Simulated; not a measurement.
# Layer-resolved density of states of MoSi₂As₄ bilayer

The density of states of MoSi₂As₄ bilayer, projected onto the atoms of each layer (PBE-D3(BJ), 18 × 18 k-points in the plane). Symbols along the top name the layers, the dashed line is the valence edge. The brightest or darkest 1 % of values share one colour.

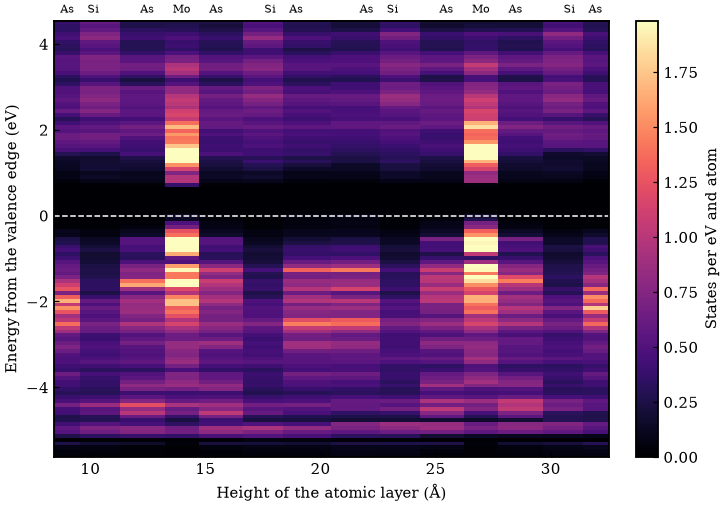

On this mesh of k-points the gap is 0.65 eV, and no layer has states in it. In the top 1 eV of the valence band the Mo layers at 14.0 and 27.0 Å have the most states per atom (1.29 per eV), in the lowest 1 eV of the conduction band the Mo layer at 14.0 Å (1.48). Only some of the empty bands were computed, so the map stops below the last of them and may lack states near its top. Whether such a sheet can be made isn't tested here.

Cost of the run (SCF, bands and DOS, PBE-D3(BJ), Si2MoAs4, 14 atoms, k-mesh 18×18×1, cutoff 420 eV): 2 min of wall time on 4 threads of Intel Xeon Platinum 8375C at 2.90GHz (Ice Lake), shared host.
